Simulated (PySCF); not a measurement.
## Electronic structure of C$_{2}$H$_{2}$F$_{3}$O (SMILES [CH2]OC(F)(F)F) (doublet) in real space

```yaml
atoms:
  - { symbol: C, position_ang: [1.3453, -0.1588, 0.0037] }
  - { symbol: O, position_ang: [0.1899, -0.1298, 0.7607] }
  - { symbol: C, position_ang: [-0.9342, 0.1356, 0.1100] }
  - { symbol: F, position_ang: [-1.2106, -0.7543, -0.8581] }
  - { symbol: F, position_ang: [-1.9512, 0.1269, 0.9574] }
  - { symbol: F, position_ang: [-0.9278, 1.3329, -0.4983] }
  - { symbol: H, position_ang: [2.2112, -0.4326, 0.5644] }
  - { symbol: H, position_ang: [1.2864, -0.1106, -1.0643] }
```

Geometry: GFN2-xTB.

The calculation used UKS B3LYP, pcH-1 on C F H O, non-relativistic, mean-field spin-orbit, GIAO in PySCF.

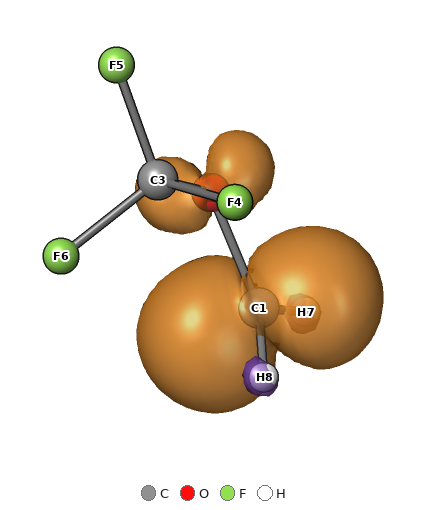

Figure 1. Isosurfaces of the spin density (α minus β) at +0.04 (orange) and −0.04 e/Å³ (purple), seen at an oblique angle.

**Which atoms carry the spin?**

The unpaired spin (1 electron) lies mostly on C1 (about 0.7) and O2 (about 0.1), in electrons by Hirshfeld's partition.

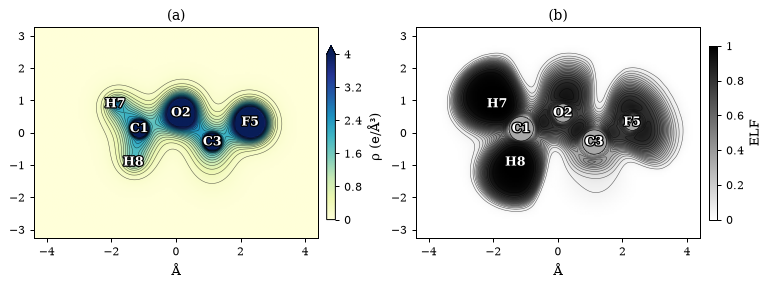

Figure 2. (a) total electron density; (b) electron localisation function on the plane of atoms O2, C1 and H7. Grey discs cover the atomic cores in the ELF map.

**What do the fields say about this system?**

The plane passes through C, O, F and H nuclei. C–F (1.32 Å): ρ is about 2.5 e/Å³ halfway; the ELF peaks at about 0.85 between the atoms, as expected for a shared but strongly polarised pair. C–O (1.33 Å): ρ at the midpoint is about 2.6 e/Å³; the ELF peaks at about 0.90 between the atoms (a shared but strongly polarised pair). C–H (1.07 Å): ρ is about 2.1 e/Å³ halfway; the ELF climbs to about 1 towards the hydrogen, as it does in any bond to H (an ordinary covalent bond to hydrogen). C–O (1.38 Å): the density is about 2.1 e/Å³ at the midpoint, with its minimum of 1.8 e/Å³ about 0.5 Å from C; the ELF peaks at about 0.90 between the atoms; a shared but strongly polarised pair. The ELF also peaks beside F5 and O2, away from the bonds: non-bonding electrons, paired or unpaired.

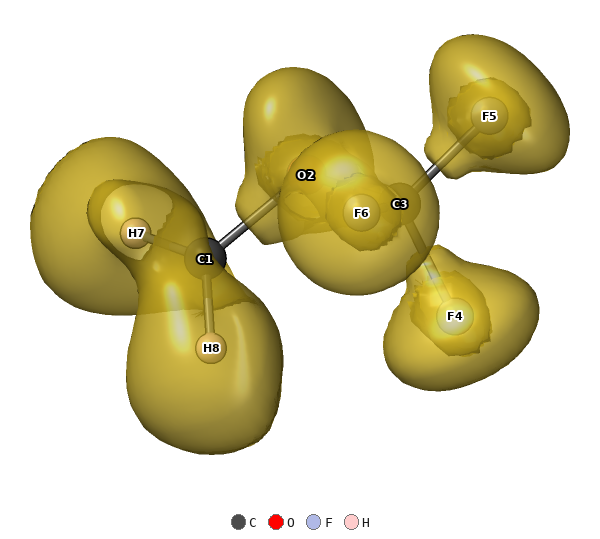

Figure 3. Isosurface of the ELF at 0.75 (yellow), seen at a tilt. Core shells and regions of very low density are left out.

**Where are the electrons localised?**

The surface consists of three regions on F in which the atom's valence shell and bonds are merged, one region on O in which the atom's valence shell and bonds are merged and one joined region spread over several atoms (C, H), in which their bonds and any lone pairs are merged.

Time and hardware: the PySCF run behind this (8 atoms in its input) took 13 s (wall time) on one thread of Intel Xeon 6975P-C, with a peak memory of 0.56 GiB. The host was shared with other jobs, which can slow a run.
